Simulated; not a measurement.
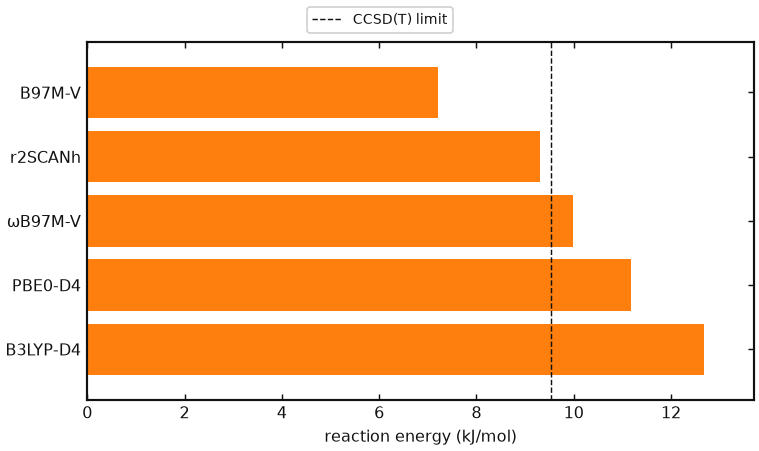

Electronic reaction energy of CH₃F₃OSi (FC(F)(F)O[SiH3]) + CH₃FO (OCF) → C₂H₂F₄O (FCOC(F)(F)F) + SiH₄O (O[SiH3]) (SMILES in brackets) at several levels (functionals in def2-TZVPP unless a basis is named), isolated molecules at PBE0-D4 triple-zeta geometries, minima by their frequencies, no zero-point or thermal terms. The line is frozen-core CCSD(T) at the basis limit (MP2 extrapolated from triple and quadruple zeta, plus CCSD(T) less MP2 in a smaller set). No dispersion term is added to r2SCANh.

Q: What do zero-point energy and temperature add?

A: Zero-point change −1.8 kJ/mol; at 298.15 K and 1 bar the CCSD(T) limit plus thermal terms gives an enthalpy of reaction of 7.8 and a free energy of 10.2 kJ/mol (harmonic PBE0-D4 modes, ideal gas).

Q: Give the values.

A:
| level | kJ/mol | less CCSD(T) limit |
| --- | --- | --- |
| B97M-V | 7.2 | −2.3 |
| r2SCANh | 9.3 | −0.2 |
| ωB97M-V | 10.0 | 0.4 |
| PBE0-D4 | 11.2 | 1.6 |
| B3LYP-D4 | 12.7 | 3.1 |
| CCSD(T) limit | 9.5 | 0.0 |

Known limits of this run: one conformer of each flexible molecule.
